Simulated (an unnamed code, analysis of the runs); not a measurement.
# Scatterers in a linear C chain, part 5 of 5

Wanted: T(E), conductance and thermopower of the chain with each of a few defects.

unnamed code; DFT PBE, plane waves, PAW; relaxation of a chain's period (the session's first sound run).

So far, conductance of the junction (G₀): step 5 (transmission, 17 atoms, spin none, defect C set into the …) 2.00.

**8. Transmission between the leads, 18 atoms, spin collinear, defect NO placed at the side, top site**

This step: DFT PBE, plane waves, PAW; transmission of a junction in a chain (unnamed code).

The transmission is computed for this geometry, now with spin, unlike the transmission run before, since moments are present or seeded here.

Contents of input.yaml:

```yaml
crystal:
  lattice:
    - [7.5, 0.0, 0.0]
    - [0.0, 7.5, 0.0]
    - [0.0, 0.0, 20.5202488107]
  atoms:
    - { symbol: C, position: [0.5, 0.5, 0.0] }
    - { symbol: C, position: [0.5, 0.5, 0.0625] }
    - { symbol: C, position: [0.5, 0.5, 0.125] }
    - { symbol: C, position: [0.5, 0.5, 0.1875] }
    - { symbol: C, position: [0.5, 0.5040856435, 0.2509418981], spin: -0.07 }
    - { symbol: C, position: [0.5, 0.5110812032, 0.3129866714], spin: 0.15 }
    - { symbol: C, position: [0.5, 0.525677425, 0.376783551] }
    - { symbol: C, position: [0.5, 0.5391983625, 0.4381082049], spin: 0.14 }
    - { symbol: C, position: [0.5, 0.5963152543, 0.5010749154] }
    - { symbol: C, position: [0.5, 0.5226629985, 0.561404643], spin: 0.14 }
    - { symbol: C, position: [0.5, 0.5180984533, 0.6231097162] }
    - { symbol: C, position: [0.5, 0.5066129387, 0.6869631237], spin: 0.15 }
    - { symbol: C, position: [0.5, 0.5022389999, 0.7490440585], spin: -0.07 }
    - { symbol: C, position: [0.5, 0.5, 0.8125] }
    - { symbol: C, position: [0.5, 0.5, 0.875] }
    - { symbol: C, position: [0.5, 0.5, 0.9375] }
    - { symbol: "N", position: [0.5, 0.8156570398, 0.502961553] }
    - { symbol: O, position: [0.5, 0.8828441111, 0.5548469872] }
magnetization:
  spin_polarized: true
kpoints:
  mp_grid: { grid: [1, 1, 6] }
scf:
  occupations: { method: fermi_dirac, width: 0.05 }
hamiltonian:
  xc: pbe
output:
  transmission:
    e_range: [-2, 2]
    de: 0.035
    kmesh: [1, 1]
    reduced_basis: true
    leads: [[15, 0]]
  dos: { projected: true, e_range: [-4, 3] }
  write_potential: true
  write_density: true
  volumetric_format: npy
```

The run is started by

```bash
> dft run input.yaml --threads 4 --pin off --max-ram 8192MiB --backend cpu --events-out ev --progress --plain --runs-dir out
```

Numbers of over 12 decimals in the logs are rounded to 6 here.

Log:

```text
[...]
Crystal: 18 atoms, lattice volume = 1154.264 Å³
Basis set: ecut = 420 eV, 22613 PW (Γ)
Bands: 56, of which v1, the nominal top of the filled ones, is band 38 counted from 1 (37 counted from 0)
Symmetry: 2 space group operations
[...]
k-points: 4 of 6 (time reversal used)
[...]
Starting moments: Σ|m| = 0.72 μB on 6 of 18 sites
[...]
SCF iter   1: F=—  HF=-4960.044210 eV  |F-HF|=—  |Δ(HF+E_count)|=         —  Δρ=2.66e-2 (↑2.58e-2 ↓2.66e-2)  dr2=3.73e1  dr2_m=1.38e-2  M=0.091 μB ∫|m|=0.288 μB  β_m=0.30  ethr=3.10e-3  ⟨swp⟩=5.5  Hψ=1972  notcnv=0  defer=37
[...]
SCF iter  16: F=—  HF=-4947.309088 eV  |F-HF|=—  |Δ(HF+E_count)|=   1.86e-3  Δρ=2.81e-4 (↑2.76e-4 ↓2.81e-4)  dr2=1.34e-3  dr2_m=6.46e-4  M=0.844 μB ∫|m|=1.402 μB  β_m=0.30  ethr=1.85e-7  ⟨swp⟩=3.1  Hψ=793  notcnv=0  defer=62
[...]
spin-set hold released at iteration 16 (site moments' squared step at or under half its running peak, from the soft ceiling on): the magnetisation degrees of freedom join the quasi-Newton model from the next iteration; the mixer history was flushed
SCF iter  17: F=—  HF=-4947.310079 eV  |F-HF|=—  |Δ(HF+E_count)|=   9.91e-4  Δρ=2.52e-4 (↑2.52e-4 ↓2.51e-4)  dr2=3.21e-3  dr2_m=4.71e-4  M=0.841 μB ∫|m|=1.421 μB  β_m=0.28  ethr=1.85e-7  ⟨swp⟩=2.6  Hψ=692  notcnv=0  defer=62
[...]
SCF iter  33: F=-4947.312303 eV  HF=-4947.312303 eV  |F-HF|=4.60e-9  |Δ(HF+E_count)|=  5.78e-10  Δρ=1.89e-7 (↑1.64e-7 ↓1.89e-7)  dr2=5.22e-9  dr2_m=1.42e-10  M=0.930 μB ∫|m|=1.779 μB  ethr=1.27e-11  ⟨swp⟩=2.9  Hψ=801  notcnv=0
SCF 1 converged in 33 iterations: F = -4947.312303 eV  dr2 = 5.22e-9
[...]
transmission: 52 of 312 steps passed
transmission: 78 of 312 steps passed
[...]
transmission: 312 of 312 steps passed
[...]
SCF converged after 33 iterations
Magnetization: 0.9300 μB (37.9650 up, 37.0350 down)
Absolute magnetization: 1.7792 μB (∫|ρ↑−ρ↓|, with the PAW one-centre terms)
[...]
Per-site moments (μB) at R_I (Å): [(-0.026090, 0.529038), (0.055504, 0.529038), (-0.025473, 0.529038), (0.056506, 0.529038), (-0.023511, 0.525630), (0.052727, 0.525630), (-0.019238, 0.520772), (0.047877, 0.520772), (-0.013347, 0.559198), (0.047438, 0.522500), (-0.018680, 0.522500), (0.052520, 0.525665), (-0.023146, 0.525665), (0.056277, 0.529038), (-0.025277, 0.529038), (0.055435, 0.529038), (0.022250, 0.485894), (0.014309, 0.485894)]
Free energy (F): -4947.312303 eV
[...]
Internal energy: -4947.280503 eV  (E = F + TS)
E sigma→0 (E₀):  -4947.296403 eV
Entropy (-TS):   -0.031799 eV (-1.767 meV/atom)
Fermi energy:    -3.634689 eV
[...]
--- Band table (eV; the first three rows and the last of 8) ---
  k-point 0 ↑: bands = [... 34 lower, -5.4954, -4.3308, -3.8755, -3.8451, -3.7589, -2.6302, -2.3150, -0.8588, ... 14 higher]
  k-point 1 ↑: bands = [... 34 lower, -5.3851, -4.4379, -4.1956, -3.7772, -3.4707, -2.5905, -2.3077, -1.2647, ... 14 higher]
  k-point 2 ↑: bands = [... 34 lower, -5.1651, -4.6579, -4.5704, -3.6782, -3.2297, -2.4391, -2.2918, -1.7098, ... 14 higher]
  k-point 3 ↓: bands = [... 34 lower, -4.8830, -4.8158, -4.7418, -3.3125, -3.0611, -2.1639, -2.1505, -2.0093, ... 14 higher]
--- Transmission ---
  basis      : 497 plane waves across, 26 finite elements along
  points     : 1, standing for a mesh of 1 x 1
  unconverged: the k-mesh may be too coarse, since an axis without vacuum has one point: set a kmesh with more there, and mesh_tolerance
[...]
filled         : 24.8 meV over the level at which it is neutral
    channels       : 2.000000e0 up, 2.000000e0 down
[...]
junction   : crystal 0 to crystal 0, 0.11 to 19.35 Å
    transmission   : 9.658118e-1 up, 7.425335e-1 down
    error estimate : 8.471486e-5 up, 4.463395e-5 down from the reduction of the transverse basis, at the most 1.966735e-4 at -0.985000 eV
    conductance    : 1.1711e14 S/m² at 300 K (1.1704e14 on every other energy)
[...]
resistance     : 4.8039e-3 Ω µm² beyond half of each lead's own
```

Elapsed: 71 s, on 4 threads of Arm Neoverse V1, shared host; peak memory 1.9 GiB; 4.5 min of CPU time.

Numbers from this step:

```
energy at zero smearing                                       : -4947.2964 eV
total moment                                                  : 0.9300 μB
absolute moment                                               : 1.779 μB
transmission at the energy nearest the Fermi level, spin up   : 0.9658
transmission at the energy nearest the Fermi level, spin down : 0.7425
channels at the energy nearest the Fermi level, spin up       : 2
channels at the energy nearest the Fermi level, spin down     : 2
step of the lead's Hamiltonian                                : 83.6 meV
conductance of the junction                                   : 0.8502 G₀
```

The transmission by energy, zero at the Fermi level:

```tsv
energy (eV)	spin up	spin down
-2.000	1.47	1.36
-1.790	1.64	1.42
-1.615	1.79	1.50
-1.405	1.93	1.68
-1.195	1.99	1.92
-1.160	1.99	1.96
-1.090	1.98	1.99
-0.985	1.95	1.91
-0.810	1.80	1.55
-0.600	1.50	1.20
-0.390	1.24	0.991
-0.215	1.10	0.868
-0.005	0.966	0.743
0.205	0.776	0.614
0.415	0.486	0.453
0.590	0.208	0.265
0.800	0.00356	0.0203
1.010	0.173	0.219
1.185	0.527	0.641
1.395	0.851	0.892
1.605	0.976	0.974
1.815	1.00	1.00
```

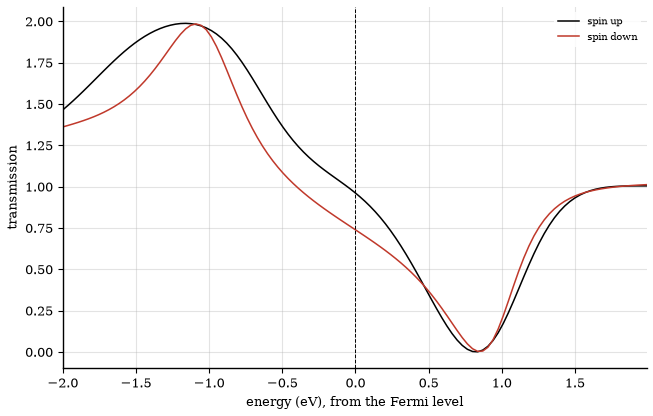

Transmission against energy.

Open channels of the lead against energy, zero at the Fermi level:

```tsv
energy (eV)	spin up	spin down
-2.000	2	2
-1.510	2	2
-0.985	2	2
-0.495	2	2
-0.005	2	2
0.485	2	2
1.010	2	2
1.500	2	2
```

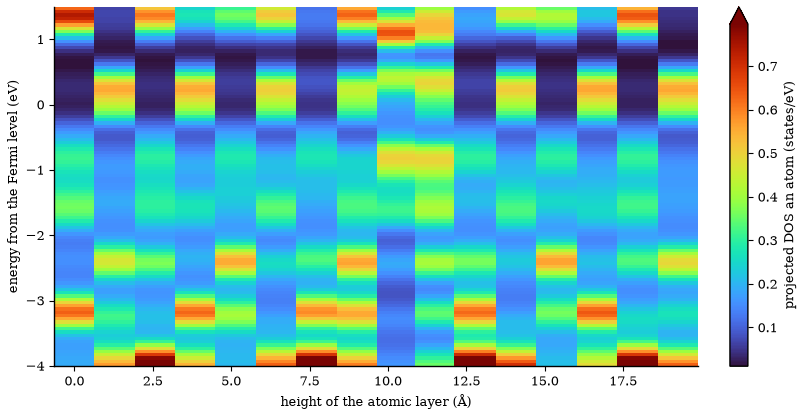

Projected DOS an atom over height of the atomic layer and energy from the Fermi level. Layers: C C C C C C C C CN CO C C C C C C (hydrogen named only where alone); broadened by a Gaussian of 0.15 eV, since few k-points sample the long cell.

The conductance is 0.850 G₀, with 2 spin-up and 2 spin-down channels open in the lead. The lead's Hamiltonian steps by 83.6 meV, which the program calls too much for a lead. The largest term of the program's error estimate is 11 %.

**9. Conductance and thermopower from T(E), 18 atoms**

This step: Landauer integrals over the computed T(E), interpolated linearly between its energies (analysis of the runs above).

This step gave:

| Quantity | Value |
| --- | --- |
| conductance at 300 K, interpolated from T(E) | 0.8501 G₀ |
| thermopower at 300 K | 5.714 μV/K |
| Lorenz number over L0 | 0.9953 |
| spin polarisation of the transmission | 13.08 % |

T(E) held rigid; rough near sharp steps of T(E). Conductance at 300 K against shift of the leads' level:

```tsv
shift of the leads' level (eV)	conductance at 300 K (G₀)
-1.6	1.66
-1.4	1.81
-1.2	1.95
-1.0	1.93
-0.8	1.66
-0.6	1.35
-0.4	1.13
-0.2	0.977
0.0	0.850
0.2	0.697
0.4	0.486
0.6	0.224
0.8	0.0238
1.0	0.185
1.2	0.606
1.4	0.871
1.6	0.972
```

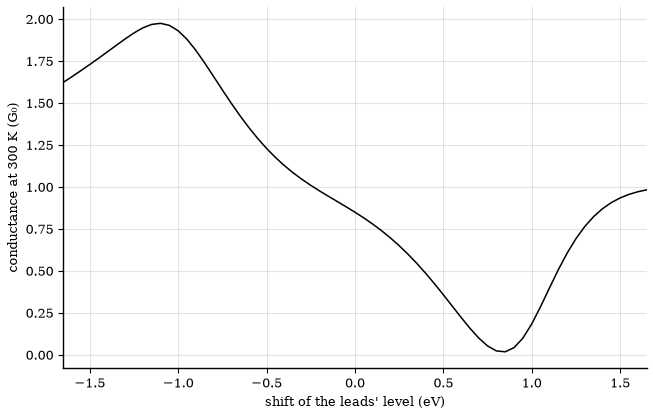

Conductance at 300 K, plotted against shift of the leads' level.

T(E) held rigid; rough near sharp steps of T(E). Thermopower at 300 K against shift of the leads' level:

```tsv
shift of the leads' level (eV)	thermopower at 300 K (μV/K)
-1.6	-3.10
-1.4	-3.11
-1.2	-1.91
-1.0	3.15
-0.8	7.09
-0.6	7.32
-0.4	5.93
-0.2	4.89
0.0	5.71
0.2	9.41
0.4	18.3
0.6	43.1
0.8	107
1.0	-74.4
1.2	-22.4
1.4	-7.01
1.6	-2.04
```

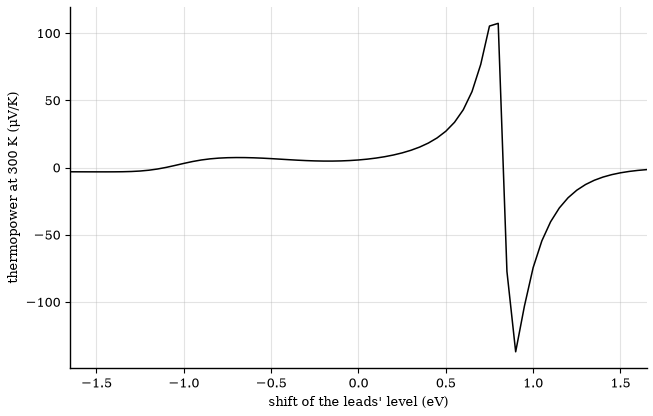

Thermopower at 300 K against shift of the leads' level.

The two levels move by half the bias each and T(E) is held rigid. The current from the zero-bias T(E) by bias:

```tsv
bias (V)	current from the zero-bias T(E) (μA)
0.000	0
0.100	6.58
0.200	13.2
0.300	19.7
0.400	26.2
0.500	32.7
0.600	39.1
0.700	45.4
0.800	51.7
0.900	57.9
1.000	64.1
1.100	70.2
1.200	76.4
1.300	82.5
1.400	88.6
1.500	94.9
1.600	101
1.700	108
1.800	115
1.900	122
2.000	130
```

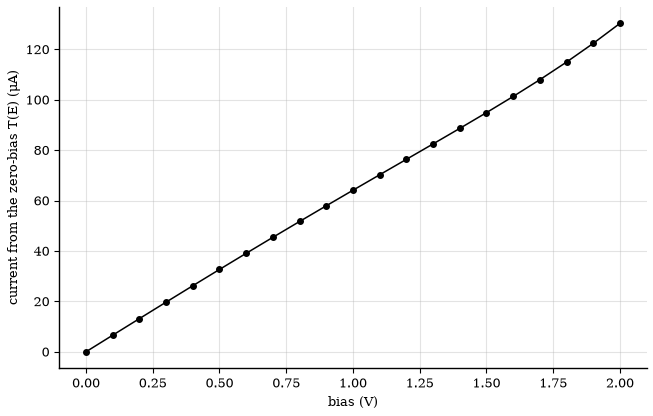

Current from the zero-bias T(E), plotted against bias.

The thermopower is 5.71 μV/K. The Lorenz ratio is 1.00, where the Wiedemann-Franz law gives 1. Moving the level by up to 0.1 eV either way gives 5.0 to 7.1 μV/K.

**10. A varied input: output.transmission.reduced_basis = false**

This step: DFT PBE, plane waves, PAW; transmission of a junction in a chain; changed: output.transmission.reduced_basis = false (unnamed code).

System of this step: linear C chain, C set into the chain. The cell holds 17 atoms: 17 C. Cell: a = 7.500 Å, b = 7.500 Å, c = 21.995 Å, α = 90.0°, β = 90.0°, γ = 90.0°. Regions: held atoms, 7 atoms (7 C); free atoms, 10 atoms (10 C). Vacuum lies along a and b. The structure's axis is c.

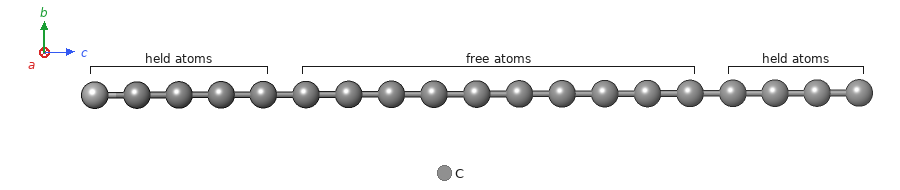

The cell of this step (carbon grey). Some periodic images of atoms are drawn too.

The atoms of the transmission run (C set into the chain) are kept and the input is varied, to see whether the result depends on it. The ELF is not written this time.

Contents of input.yaml:

```yaml
crystal:
  lattice:
    - [7.5, 0.0, 0.0]
    - [0.0, 7.5, 0.0]
    - [0.0, 0.0, 21.9946488107]
  atoms:
    - { symbol: C, position: [0.5, 0.5, 0.0] }
    - { symbol: C, position: [0.5, 0.5, 0.058310345] }
    - { symbol: C, position: [0.5, 0.5, 0.116620689] }
    - { symbol: C, position: [0.5, 0.5, 0.174931034] }
    - { symbol: C, position: [0.5, 0.5, 0.2341088763] }
    - { symbol: C, position: [0.5, 0.5, 0.2931479277] }
    - { symbol: C, position: [0.5, 0.5, 0.3522905721] }
    - { symbol: C, position: [0.5, 0.5, 0.4113399807] }
    - { symbol: C, position: [0.5, 0.5, 0.4704736981] }
    - { symbol: C, position: [0.5, 0.5, 0.588659941] }
    - { symbol: C, position: [0.5, 0.5, 0.6477095958] }
    - { symbol: C, position: [0.5, 0.5, 0.7068515641] }
    - { symbol: C, position: [0.5, 0.5, 0.7658900635] }
    - { symbol: C, position: [0.5, 0.5, 0.825068966] }
    - { symbol: C, position: [0.5, 0.5, 0.883379311] }
    - { symbol: C, position: [0.5, 0.5, 0.941689655] }
    - { symbol: C, position: [0.5, 0.5, 0.5295258852] }
kpoints:
  mp_grid: { grid: [1, 1, 6] }
scf:
  occupations: { method: fermi_dirac, width: 0.05 }
hamiltonian:
  xc: pbe
output:
  transmission:
    e_range: [-2, 2]
    de: 0.035
    kmesh: [1, 1]
    reduced_basis: false
    leads: [[15, 0]]
  dos: { projected: true, e_range: [-4, 3] }
  write_potential: true
  write_density: true
  volumetric_format: npy
```

Log:

```text
[...]
Crystal: 17 atoms, lattice volume = 1237.199 Å³
Basis set: ecut = 420 eV, 24209 PW (Γ)
Bands: 51, of which v1, the nominal top of the filled ones, is band 34 counted from 1 (33 counted from 0)
Symmetry: 16 space group operations
[...]
k-points: 4 of 6
[...]
SCF iter   1: F=—  HF=-4249.210002 eV  |F-HF|=—  |Δ(HF+E_count)|=         —  Δρ=2.94e-3  dr2=4.36e-2  ethr=1.77e-3  ⟨swp⟩=8.2  Hψ=931  notcnv=0  defer=36
[...]
SCF iter   6: F=-4249.228394 eV  HF=-4249.228394 eV  |F-HF|=8.19e-8  |Δ(HF+E_count)|=   2.97e-7  Δρ=1.95e-6  dr2=3.34e-8  ethr=1.47e-10  ⟨swp⟩=48.5  Hψ=1666  notcnv=0
SCF 1 converged in 6 iterations: F = -4249.228394 eV  dr2 = 3.34e-8
[...]
transmission: 6 of 31 steps passed
transmission: 10 of 31 steps passed
[...]
transmission: 31 of 31 steps passed
[...]
SCF converged after 6 iterations
Free energy (F): -4249.228394 eV
[...]
Internal energy: -4249.216354 eV  (E = F + TS)
E sigma→0 (E₀):  -4249.222374 eV
Entropy (-TS):   -0.012040 eV (-0.708 meV/atom)
Fermi energy:    -3.846688 eV
[...]
--- Band table (eV) ---
  k-point 0: bands = [... 30 lower, -6.4364, -4.4432, -4.4432, -4.4220, -4.4220, -1.9261, -1.9261, -1.8988, ... 13 higher]
  k-point 1: bands = [... 30 lower, -6.1426, -4.8044, -4.8044, -4.0466, -4.0466, -2.3655, -2.3655, -1.4474, ... 13 higher]
  k-point 2: bands = [... 30 lower, -5.8307, -5.1611, -5.1611, -3.6468, -3.6468, -2.8055, -2.8055, -0.9716, ... 13 higher]
  k-point 3: bands = [... 30 lower, -5.5143, -5.4924, -5.4924, -3.2443, -3.2443, -3.2213, -3.2213, -0.4890, ... 13 higher]
--- Transmission ---
  basis      : 497 plane waves across, 31 finite elements along
  points     : 1, standing for a mesh of 1 x 1
[...]
filled         : 2.0 meV under the level at which it is neutral
    channels       : 2.000000e0 a spin
[...]
junction   : crystal 0 to crystal 0, 0.11 to 20.82 Å
    transmission   : 1.995831e0 a spin
    conductance    : 2.7492e14 S/m² at 300 K (2.7492e14 on every other energy)
[...]
resistance     : 7.5439e-6 Ω µm² beyond half of each lead's own
```

Wall time 4.7 min (4 threads); peak memory 3 GiB; 18 min of CPU time.

This step gave:

```
energy at zero smearing        : -4249.2224 eV
step of the lead's Hamiltonian : 3.3 meV
conductance of the junction    : 1.996 G₀
```

Table of transmission, one spin by energy, zero at the Fermi level:

```tsv
energy (eV)	transmission, one spin
-2.0000	2.00
-1.7550	2.00
-1.5100	2.00
-1.2650	2.00
-0.9850	2.00
-0.7400	2.00
-0.4950	2.00
-0.2500	2.00
-0.0050	2.00
0.2400	2.00
0.4850	2.00
0.7650	2.00
1.0100	2.00
1.1500	2
1.2550	2.00
1.5000	2.00
1.7450	2.00
```

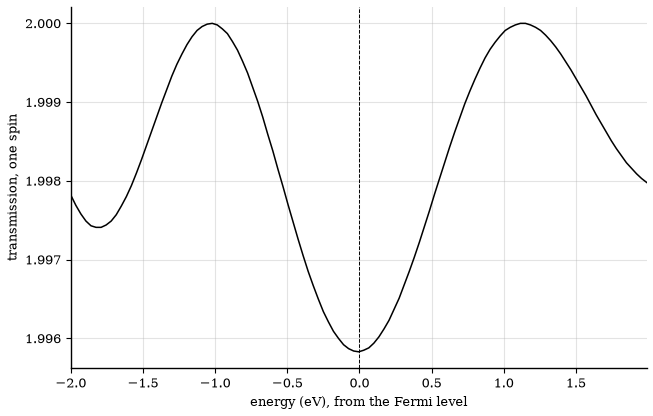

Transmission, one spin, plotted against energy.

The open channels of the lead, one spin stays at 2 for energy from -2 to 1.99 eV.

It took 4.7 min against 19 s for the run it varies, and the conductance is 2.00 G₀ against 2.00 G₀.

The transmission at the energy nearest the Fermi level, one spin, channels at the energy nearest the Fermi level, one spin, step of the lead's Hamiltonian and conductance of the junction stay within 0.2 % plus 0.001 of the run it varies.

**11. Summary of results**

- conductance of the perfect wire: 2.00 G₀
- conductance, C set into the chain: 2.00 G₀
- thermopower, C set into the chain: -6.7e-4 μV/K
- conductance, NO placed at the side, top site: 0.850 G₀
- thermopower, NO placed at the side, top site: 5.71 μV/K

**Reading.** The lowest conductance comes with NO placed at the side, top site (0.850 G₀) and the highest with C set into the chain (2.00 G₀). With C set into the chain, 100 % of the conductance of that run's own lead (2.00 G₀) is left, so it scatters little at the Fermi level. With NO placed at the side, top site, 43 % of the conductance of that run's own lead (2.00 G₀) is left. Transport is coherent and elastic here: the atoms are frozen, so scattering by vibrations plays no part. Adsorbates are named by the site where they were placed; the distances after each relaxation show where they ended. The free region is short: held atoms still bear up to 1.1 eV/Å after a relaxation. No search over magnetic orders was made; another may lie lower. In 1 run the program finds the step of the lead's Hamiltonian too large, so longer leads may change the transmission. One term of the program's error estimate for a conductance, of a junction or of the perfect wire, reaches 11 % in this session. The adsorbed N moved by 0.9 Å in the relaxation, so the site named is where it was put. The program marked the mesh across the current as unconverged: one point across may be too few, as where atoms come near their images or a face has no vacuum. The lead's cell of one atom keeps the chain straight and evenly spaced; a zigzag or dimerised form may lie lower.

[Logs are printed without paths, hosts, clocks, repeated set-up lines and the standing remarks that a program may print on its own settings, such as how far it seeks lower states.]

[Hosts, paths, dates, database ids (printed as entryN), source tags and the programs' standing remarks are cut or masked in the printed files.]
